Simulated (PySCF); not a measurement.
**KSe⁻: the SCF solver's settings**

Aim: find out which solver settings change the answer for KSe⁻.

The runs use PySCF 2.14.0; each script names its method and basis.

5 further runs of the same task are left out: 5 that didn't finish.

## 1. The system as given

KSe⁻: 2 atoms, charge -1, spin multiplicity 1.

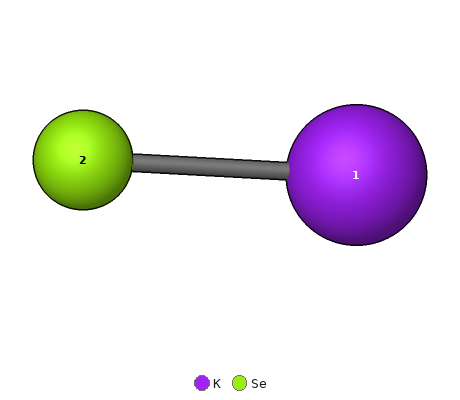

Start geometry, drawn with potassium purple, selenium green; atoms are numbered from 1 in the order of the file.

## 2. The base run

Input file input.py:

```python
from pyscf import gto, scf, mp

mol = gto.M(
    atom='K 0 0 0; Se 0 0 2.939',
    basis='6-31g*',
    charge=-1,
    spin=0,
    symmetry=True,
    verbose=4,
)
mf = scf.RHF(mol)
mf.kernel()
mp.MP2(mf, frozen=14).kernel()
mf.dip_moment()
print('orbital energies (hartree):', mf.mo_energy[..., max(0, mol.nelec[1]-3):mol.nelec[0]+3].round(4))
```

Run with:

```console
$ python input.py
```

The log of this run is left out.

Base result: E(SCF) = -2998.664629 Eh, 13 cycles, E(MP2) − E(SCF) = -0.29187 Eh.

The bond length is a typed value, not an optimised one. The dipole of an ion depends on the origin.

## 3. Smearing width 0.005 hartree

Variant 1 changes smearing width: none → 0.005 hartree; step after the SCF: mp2 → none.

input.py: that of step 2 with these lines changed.

```diff
@@ -1,2 +1,2 @@
-from pyscf import gto, scf, mp
+from pyscf import gto, scf
 
@@ -11,4 +11,4 @@
 mf = scf.RHF(mol)
+mf = scf.addons.smearing_(mf, sigma=0.005, method='fermi')
 mf.kernel()
-mp.MP2(mf, frozen=14).kernel()
 mf.dip_moment()
```

Run with:

```console
$ python input.py
```

What it wrote:

```text
PySCF version 2.14.0

[INPUT] verbose = 4
[INPUT] num. atoms = 2
[INPUT] num. electrons = 54
[INPUT] charge = -1
[INPUT] spin (= nelec alpha-beta = 2S) = 0
[INPUT] symmetry True subgroup None
[INPUT] Mole.unit = angstrom
[INPUT] Symbol           X                Y                Z      unit          X                Y                Z       unit  Magmom
[INPUT]  1 K      0.000000000000   0.000000000000   0.000000000000 AA    0.000000000000   0.000000000000   0.000000000000 Bohr   0.0
[INPUT]  2 Se     0.000000000000   0.000000000000   2.939000000000 AA    0.000000000000   0.000000000000   5.553905080097 Bohr   0.0

nuclear repulsion = 116.314555377448
point group symmetry = Coov
symmetry origin: [0.        0.        3.5628825]
symmetry axis x: [1. 0. 0.]
symmetry axis y: [0. 1. 0.]
symmetry axis z: [0. 0. 1.]
num. orbitals of irrep A1 = 22
num. orbitals of irrep E1x = 12
num. orbitals of irrep E1y = 12
num. orbitals of irrep E2x = 4
num. orbitals of irrep E2y = 4
number of shells = 22
number of NR pGTOs = 170
number of NR cGTOs = 54
basis = 6-31g*
ecp = {}

******** <class 'pyscf.scf.smearing.SmearingSymAdaptedRHF'> ********
method = SmearingSymAdaptedRHF
initial guess = minao
damping factor = 0
level_shift factor = 0
DIIS = <class 'pyscf.scf.diis.CDIIS'>
diis_start_cycle = 1
diis_space = 8
diis_damp = 0
SCF conv_tol = 1e-09
SCF conv_tol_grad = None
SCF max_cycles = 50
direct_scf = True
direct_scf_tol = 1e-13
Freeze 0 electrons in irreps []
    54 free electrons in irreps A1 E1x E1y E2x E2y
Set gradient conv threshold to 3.16228e-05
Initial guess from minao.
init E= -2997.50588139154
    sigma = 0.005  Optimized mu = -0.165915956899  entropy = 3.03832229596e-09
    Total E(T) = -2998.5315494166  Free energy = -2998.53154941662  E0 = -2998.53154941661
cycle= 1 E= -2998.5315494166  delta_E= -1.03  |g|= 0.462  |ddm|= 1.17
    sigma = 0.005  Optimized mu = 0.112166254079  entropy = 3.49318548264
    Total E(T) = -2997.23171208256  Free energy = -2997.24917800997  E0 = -2997.24044504627
cycle= 2 E= -2997.23171208256  delta_E=  1.3  |g|= 1.05  |ddm|= 4.89
    sigma = 0.005  Optimized mu = 0.00323881076459  entropy = 6.87365309167e-05
    Total E(T) = -2998.64106308363  Free energy = -2998.64106342731  E0 = -2998.64106325547
cycle= 3 E= -2998.64106308363  delta_E= -1.41  |g|= 0.129  |ddm|= 4.63
    sigma = 0.005  Optimized mu = 0.028170382014  entropy = 0.000913632728626
    Total E(T) = -2998.66322556595  Free energy = -2998.66323013412  E0 = -2998.66322785004
cycle= 4 E= -2998.66322556595  delta_E= -0.0222  |g|= 0.0206  |ddm|= 0.396
    sigma = 0.005  Optimized mu = 0.0266749453224  entropy = 0.00033026115433
    Total E(T) = -2998.66392104238  Free energy = -2998.66392269368  E0 = -2998.66392186803
cycle= 5 E= -2998.66392104238  delta_E= -0.000695  |g|= 0.00904  |ddm|= 0.0618
    sigma = 0.005  Optimized mu = 0.0280816771523  entropy = 0.00024987853538
    Total E(T) = -2998.6643360541  Free energy = -2998.66433730349  E0 = -2998.6643366788
cycle= 6 E= -2998.6643360541  delta_E= -0.000415  |g|= 0.00388  |ddm|= 0.0705
    sigma = 0.005  Optimized mu = 0.0277392774895  entropy = 0.000188955294871
    Total E(T) = -2998.66447931472  Free energy = -2998.6644802595  E0 = -2998.66447978711
cycle= 7 E= -2998.66447931472  delta_E= -0.000143  |g|= 0.00353  |ddm|= 0.0574
    sigma = 0.005  Optimized mu = 0.0267782248778  entropy = 0.000131873331061
    Total E(T) = -2998.66461558869  Free energy = -2998.66461624805  E0 = -2998.66461591837
cycle= 8 E= -2998.66461558869  delta_E= -0.000136  |g|= 0.000798  |ddm|= 0.0882
    sigma = 0.005  Optimized mu = 0.0267510537828  entropy = 0.000123528888463
    Total E(T) = -2998.6646280636  Free energy = -2998.66462868125  E0 = -2998.66462837243
cycle= 9 E= -2998.6646280636  delta_E= -1.25e-05  |g|= 0.000301  |ddm|= 0.0283
    sigma = 0.005  Optimized mu = 0.0268169679809  entropy = 0.000124991204131
    Total E(T) = -2998.66462856089  Free energy = -2998.66462918584  E0 = -2998.66462887337
cycle= 10 E= -2998.66462856089  delta_E= -4.97e-07  |g|= 9.18e-05  |ddm|= 0.0046
    sigma = 0.005  Optimized mu = 0.0268214206783  entropy = 0.000124580247094
    Total E(T) = -2998.66462863778  Free energy = -2998.66462926068  E0 = -2998.66462894923
cycle= 11 E= -2998.66462863778  delta_E= -7.69e-08  |g|= 4.87e-05  |ddm|= 0.00162
    sigma = 0.005  Optimized mu = 0.0268076173937  entropy = 0.000124246893524
    Total E(T) = -2998.6646286497  Free energy = -2998.66462927094  E0 = -2998.66462896032
cycle= 12 E= -2998.6646286497  delta_E= -1.19e-08  |g|= 6.05e-06  |ddm|= 0.000689
    sigma = 0.005  Optimized mu = 0.0268069478392  entropy = 0.000124179214238
    Total E(T) = -2998.66462865026  Free energy = -2998.66462927115  E0 = -2998.66462896071
cycle= 13 E= -2998.66462865026  delta_E= -5.54e-10  |g|= 1.13e-06  |ddm|= 0.000118
    sigma = 0.005  Optimized mu = 0.0268073044178  entropy = 0.000124185228318
    Total E(T) = -2998.66462865024  Free energy = -2998.66462927116  E0 = -2998.6646289607
Extra cycle  E= -2998.66462865024  delta_E= 2.14e-11  |g|= 6.09e-07  |ddm|= 1.78e-05
converged SCF energy = -2998.66462865024

WARN: System has nonzero charge -1; the dipole moment is origin-dependent.
Location of origin: [0. 0. 0.]

Dipole moment(X, Y, Z, Debye):  0.00000,  0.00000, -18.43905
orbital energies (hartree): [-0.0445 -0.0445 -0.0431  0.0921  0.1307  0.1307]
```

Run time: 1.4 s. Hardware: 1 thread, shared host.

This run: E(SCF) = -2998.664629 Eh (no change), 13 cycles.

The energy is that at the smeared occupations, without the entropy term.

## 4. Second-order solver on

Variant 2 changes second-order solver: off → on.

input.py: that of step 2 with these lines changed.

```diff
@@ -11,2 +11,3 @@
 mf = scf.RHF(mol)
+mf = mf.newton()
 mf.kernel()
```

Run with:

```console
$ python input.py
```

What it wrote:

```text
[... 32 set-up lines left out, the same as in an earlier log ...]
******** <class 'pyscf.soscf.newton_ah.SecondOrderSymAdaptedRHF'> ********
method = SecondOrderSymAdaptedRHF
[... 12 set-up lines left out, the same as in an earlier log ...]
******** <class 'pyscf.scf.hf_symm.SymAdaptedRHF'> Newton solver flags ********
SCF tol = 1e-09
conv_tol_grad = None
max. SCF cycles = 50
[... 2 set-up lines left out, the same as in an earlier log ...]
max_cycle_inner = 12
max_stepsize = 0.05
ah_start_tol = 1e+09
ah_level_shift = 0
ah_conv_tol = 1e-12
ah_lindep = 1e-14
ah_start_cycle = 1
ah_max_cycle = 40
ah_grad_trust_region = 2.5
kf_interval = 4
kf_trust_region = 5
canonicalization = True
Set conv_tol_grad to 3.16228e-05
[... 1 set-up line left out, the same as in an earlier log ...]
Initial guess E= -2998.5315494166  |g|= 0.478055
macro= 0  E= -2998.61761704321  delta_E= -0.0860676  |g|= 0.616041  2 KF 14 JK
macro= 1  E= -2998.66389402955  delta_E= -0.046277  |g|= 0.0791342  3 KF 11 JK
macro= 2  E= -2998.66460660337  delta_E= -0.000712574  |g|= 0.00315198  2 KF 7 JK
macro= 3  E= -2998.66462922864  delta_E= -2.26253e-05  |g|= 0.000309153  2 KF 9 JK
macro= 4  E= -2998.66462922864  delta_E= 1.81899e-12  |g|= 5.85424e-06  1 KF 2 JK
Canonicalize SCF orbitals
macro X = 5  E=-2998.66462922864  |g|= 5.85424e-06  total 11 KF 49 JK
converged SCF energy = -2998.66462922864

******** <class 'pyscf.mp.mp2.RMP2'> ********
nocc = 13, nmo = 40
frozen orbitals 14
E(RMP2) = -2998.95650354325  E_corr = -0.291874314615615
E(SCS-RMP2) = -2998.93302553181  E_corr = -0.268396303174626
E_corr(same-spin) = -0.0944456242662837
E_corr(oppo-spin) = -0.197428690349332

WARN: System has nonzero charge -1; the dipole moment is origin-dependent.
Location of origin: [0. 0. 0.]

Dipole moment(X, Y, Z, Debye):  0.00000,  0.00000, -18.43925
orbital energies (hartree): [-0.0445 -0.0445 -0.0431  0.0921  0.1307  0.1307]
```

It took 1.7 s on 1 thread, shared host.

Outcome: E(SCF) = -2998.664629 Eh (no change), 5 macro-iterations, E(MP2) − E(SCF) = -0.29187 Eh.

## 5. Point-group symmetry off

Variant 3 changes point-group symmetry: on → off.

input.py: that of step 2 with these lines changed.

```diff
@@ -7,3 +7,2 @@
     spin=0,
-    symmetry=True,
     verbose=4,
```

Run with:

```console
$ python input.py
```

What it wrote (excerpt; [...] marks lines left out):

```text
[lines on the frontier levels of each cycle are left out]
[... 7 set-up lines left out, the same as in an earlier log ...]
[INPUT] symmetry False subgroup None
[... 12 set-up lines left out, the same as in an earlier log ...]
******** <class 'pyscf.scf.hf.RHF'> ********
method = RHF
[... 14 set-up lines left out, the same as in an earlier log ...]
init E= -2997.50588139154
cycle= 1 E= -2998.5315494166  delta_E= -1.03  |g|= 0.478  |ddm|= 1.17
cycle= 2 E= -2997.16938368524  delta_E= 1.36  |g|=  1.5  |ddm|= 4.36
cycle= 3 E= -2998.65655657772  delta_E= -1.49  |g|= 0.103  |ddm|= 3.96
cycle= 4 E= -2998.66408202843  delta_E= -0.00753  |g|= 0.0328  |ddm|= 0.281
cycle= 5 E= -2998.6644297244  delta_E= -0.000348  |g|= 0.00729  |ddm|= 0.0594
cycle= 6 E= -2998.66453044164  delta_E= -0.000101  |g|= 0.00472  |ddm|= 0.0403
cycle= 7 E= -2998.66458485686  delta_E= -5.44e-05  |g|= 0.00245  |ddm|= 0.0305
cycle= 8 E= -2998.66461442703  delta_E= -2.96e-05  |g|= 0.00127  |ddm|= 0.0278
cycle= 9 E= -2998.6646272546  delta_E= -1.28e-05  |g|= 0.000548  |ddm|= 0.0254
cycle= 10 E= -2998.66462904212  delta_E= -1.79e-06  |g|= 0.000234  |ddm|= 0.0101
cycle= 11 E= -2998.66462922577  delta_E= -1.84e-07  |g|= 4.79e-05  |ddm|= 0.00328
cycle= 12 E= -2998.66462922837  delta_E= -2.6e-09  |g|= 1.08e-05  |ddm|= 0.000421
cycle= 13 E= -2998.66462922866  delta_E= -2.88e-10  |g|= 2.36e-06  |ddm|= 0.000183
Extra cycle  E= -2998.66462922867  delta_E= -5.46e-12  |g|= 1.31e-06  |ddm|= 1.47e-05
converged SCF energy = -2998.66462922867

******** <class 'pyscf.mp.mp2.RMP2'> ********
nocc = 13, nmo = 40
frozen orbitals 14
E(RMP2) = -2998.95650409477  E_corr = -0.29187486610516
E(SCS-RMP2) = -2998.93302622871  E_corr = -0.268397000037038
E_corr(same-spin) = -0.0944455837951777
E_corr(oppo-spin) = -0.197429282309983

WARN: System has nonzero charge -1; the dipole moment is origin-dependent.
Location of origin: [0. 0. 0.]

Dipole moment(X, Y, Z, Debye):  0.00000, -0.00000, -18.43891
orbital energies (hartree): [-0.0445 -0.0445 -0.0431  0.0921  0.1307  0.1307]
```

Run time: 1.5 s. Hardware: 1 thread, shared host.

Outcome: E(SCF) = -2998.664629 Eh (no change), 13 cycles, E(MP2) − E(SCF) = -0.29187 Eh.

## 6. Cycle limit 200

Variant 4 changes cycle limit: 50 → 200.

input.py: that of step 2 with these lines changed.

```diff
@@ -11,2 +11,3 @@
 mf = scf.RHF(mol)
+mf.max_cycle = 200
 mf.kernel()
```

Run with:

```console
$ python input.py
```

What it wrote (excerpt; [...] marks lines left out):

```text
[lines on the frontier levels of each cycle are left out]
[... 30 set-up lines left out, the same as in an earlier log ...]
******** <class 'pyscf.scf.hf_symm.SymAdaptedRHF'> ********
method = SymAdaptedRHF
[... 9 set-up lines left out, the same as in an earlier log ...]
SCF max_cycles = 200
[... 6 set-up lines left out, the same as in an earlier log ...]
init E= -2997.50588139154
cycle= 1 E= -2998.5315494166  delta_E= -1.03  |g|= 0.478  |ddm|= 1.17
cycle= 2 E= -2997.16938368524  delta_E= 1.36  |g|=  1.5  |ddm|= 4.36
cycle= 3 E= -2998.65655657772  delta_E= -1.49  |g|= 0.103  |ddm|= 3.96
cycle= 4 E= -2998.66408202843  delta_E= -0.00753  |g|= 0.0328  |ddm|= 0.281
cycle= 5 E= -2998.6644297244  delta_E= -0.000348  |g|= 0.00729  |ddm|= 0.0594
cycle= 6 E= -2998.66453044163  delta_E= -0.000101  |g|= 0.00472  |ddm|= 0.0403
cycle= 7 E= -2998.66458485686  delta_E= -5.44e-05  |g|= 0.00245  |ddm|= 0.0305
cycle= 8 E= -2998.66461442703  delta_E= -2.96e-05  |g|= 0.00127  |ddm|= 0.0278
cycle= 9 E= -2998.6646272546  delta_E= -1.28e-05  |g|= 0.000548  |ddm|= 0.0254
cycle= 10 E= -2998.66462904212  delta_E= -1.79e-06  |g|= 0.000234  |ddm|= 0.0101
cycle= 11 E= -2998.66462922577  delta_E= -1.84e-07  |g|= 4.79e-05  |ddm|= 0.00328
cycle= 12 E= -2998.66462922838  delta_E= -2.61e-09  |g|= 1.08e-05  |ddm|= 0.000421
cycle= 13 E= -2998.66462922866  delta_E= -2.86e-10  |g|= 2.36e-06  |ddm|= 0.000183
Extra cycle  E= -2998.66462922867  delta_E= -3.64e-12  |g|= 1.31e-06  |ddm|= 1.47e-05
converged SCF energy = -2998.66462922867

******** <class 'pyscf.mp.mp2.RMP2'> ********
nocc = 13, nmo = 40
frozen orbitals 14
E(RMP2) = -2998.95650409477  E_corr = -0.291874866105158
E(SCS-RMP2) = -2998.9330262287  E_corr = -0.268397000037037
E_corr(same-spin) = -0.0944455837951764
E_corr(oppo-spin) = -0.197429282309981

WARN: System has nonzero charge -1; the dipole moment is origin-dependent.
Location of origin: [0. 0. 0.]

Dipole moment(X, Y, Z, Debye):  0.00000,  0.00000, -18.43891
orbital energies (hartree): [-0.0445 -0.0445 -0.0431  0.0921  0.1307  0.1307]
```

Run time: 1.6 s. Hardware: 1 thread, shared host.

This run: E(SCF) = -2998.664629 Eh (no change), 13 cycles, E(MP2) − E(SCF) = -0.29187 Eh.

## 7. Comparison

```
                         run  E(SCF) (hartree)  from base (eV)   cycles  gap (eV)                           after the SCF
                        base      -2998.664629               0       13      3.68  MP2 correlation -7.942 eV, core frozen
smearing width 0.005 hartree      -2998.664629          0.0000       13       n/a                                     n/a
      second-order solver on      -2998.664629          0.0000  5 macro      3.68  MP2 correlation -7.942 eV, core frozen
    point-group symmetry off      -2998.664629          0.0000       13      3.68  MP2 correlation -7.942 eV, core frozen
             cycle limit 200      -2998.664629          0.0000       13      3.68  MP2 correlation -7.942 eV, core frozen
```

Wall time on 1 thread, shared host, start-up included: base 1.6 s; smearing width 0.005 hartree 1.4 s; second-order solver on 1.7 s; point-group symmetry off 1.5 s; cycle limit 200 1.6 s.

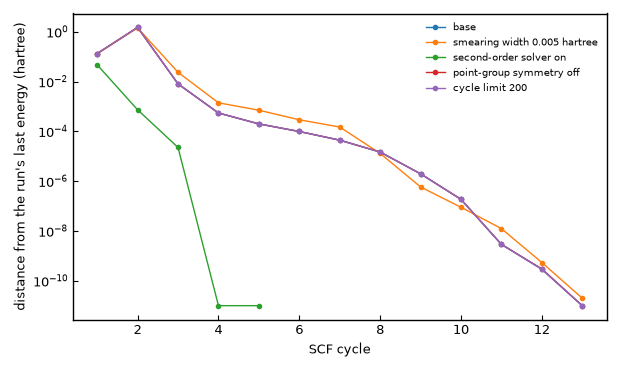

Convergence of the SCF energy, run by run.

**Reading.** No change of the SCF energy comes from smearing width 0.005 hartree or second-order solver on or point-group symmetry off or cycle limit 200. With smearing width 0.005 hartree, point-group symmetry off, cycle limit 200 the path hardly changes: 13 cycles against 13.
